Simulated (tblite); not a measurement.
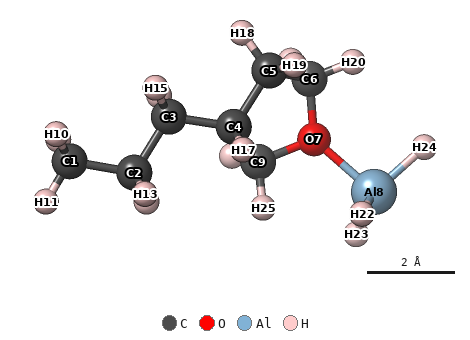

Fig. 1: The structure as given in the input (ball-and-stick view, seen at a tilt; atoms are numbered from 1 in the order of the input). Sticks mark near contacts.

# Frequency calculation, with input and output: C₇H₁₇AlO

C₇H₁₇AlO, computed with GFN2-xTB harmonic vibrations, gas phase (tblite 0.8.0).

It belongs to a series of runs on one base structure; here: H on C replaced by nPr.

The input
```
{"job": {"kind": "ir", "xc": "GFN2-xTB", "basis": "xTB"}, "charge": 0, "multiplicity": 1}
C      3.680156    -0.525004     0.676444
C      2.251104    -0.804539     0.227459
C      1.465455     0.489265     0.019966
C      0.044431     0.235043    -0.478893
C     -0.749256     1.534646    -0.745686
C     -1.973902     1.414348     0.164698
O     -2.130884     0.024609     0.371396
Al    -3.424309    -1.216264    -0.128853
C     -0.829352    -0.498429     0.549865
H      4.214050     0.047746    -0.078356
H      4.215055    -1.456317     0.841946
H      3.685171     0.042560     1.604333
H      2.267826    -1.366358    -0.708226
H      1.749973    -1.421582     0.975348
H      1.990111     1.107612    -0.711834
H      1.427806     1.046989     0.959421
H      0.090314    -0.360184    -1.394026
H     -0.163960     2.421199    -0.506884
H     -1.054475     1.591425    -1.789091
H     -2.896949     1.790580    -0.274506
H     -1.798274     1.904172     1.130887
H     -2.753304    -1.822921    -1.428582
H     -3.354193    -2.112824     1.167021
H     -4.594022    -0.174631    -0.294486
H     -0.890210    -1.576430     0.392405
H     -0.489407    -0.292097     1.572438
```

The first line tells a small driver script what to run in tblite; the rest is the geometry in Å.

Machine: 1 CPU thread, shared host.

Launched with:
```bash
OMP_NUM_THREADS=1 python <driver script> task.json out
```

What the program printed
```
mode    cm-1     km/mol
  1      21.9      2.76
  2      59.3      2.39
  3      80.2      1.44
  4      93.9      0.17
  5     131.6      0.49
  6     140.5      1.17
  7     176.0      0.26
  8     234.3      0.04
  9     265.7      0.85
 10     323.4      2.28
 11     351.7      4.33
 12     377.4      0.36
 13     457.1      0.44
 14     479.2     18.68
 15     496.3     18.07
 16     641.2      0.84
 17     664.3      1.10
 18     770.1    254.11
 19     781.8    274.66
 20     782.5    841.88
 21     786.3     14.51
 22     842.8     15.04
 23     882.6      0.53
 24     911.8      2.06
 25     948.1      3.87
 26     963.7     29.71
 27     982.2      7.29
 28    1006.0      4.90
 29    1031.7      5.27
 30    1076.6      2.42
 31    1083.0     20.55
 32    1108.8      9.88
 33    1121.3     11.89
 34    1135.7      2.12
 35    1141.3      8.09
 36    1178.0      7.60
 37    1199.4      2.15
 38    1227.6     10.46
 39    1237.8      1.41
 40    1268.4      0.34
 41    1273.5      0.63
 42    1279.9      2.23
 43    1292.7      0.08
 44    1312.0      2.01
 45    1313.9      1.65
 46    1336.3      0.23
 47    1369.2      0.39
 48    1417.1      1.53
 49    1455.1      1.94
 50    1462.0      1.82
 51    1482.2      2.84
 52    1493.9      0.66
 53    1497.9      0.43
 54    1503.0      3.48
 55    1505.0      2.00
 56    1609.7    383.78
 57    1642.1    265.17
 58    1649.3    265.72
 59    2910.1     12.58
 60    2911.2     47.57
 61    2959.0      3.26
 62    2967.2     21.96
 63    2979.1     18.09
 64    2981.5     10.61
 65    2984.2     57.02
 66    2994.8     44.16
 67    3007.9      7.11
 68    3015.3     30.69
 69    3023.0     19.14
 70    3034.8     54.60
 71    3038.6     44.39
 72    3048.5     32.06
```

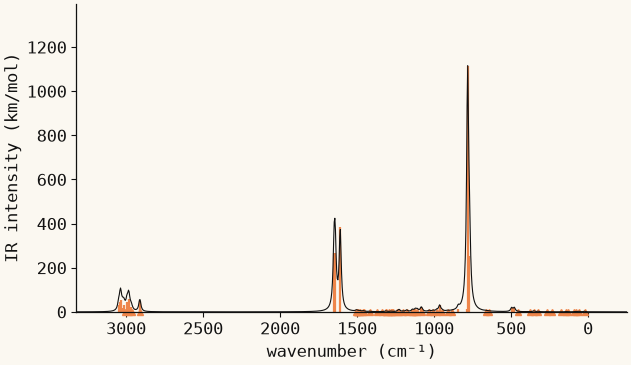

Fig. 2: Harmonic infrared spectrum, unscaled: sticks (degenerate modes added up, dark ones marked on the axis) with a Lorentzian envelope of 16 cm⁻¹ full width, scaled to the tallest stick. 72 modes from 22 to 3048 cm⁻¹, none imaginary. The strongest line is at 782 cm⁻¹ (1117 km/mol).

Results in brief

```tsv
quantity	value
outcome	converged
total energy	−785.0844 eV
zero-point energy	137.5410 kcal/mol
wall time	2.2 s
peak memory	0.18 GiB
```

Hardware: one thread of Arm Neoverse N1. The machine was shared with other jobs.
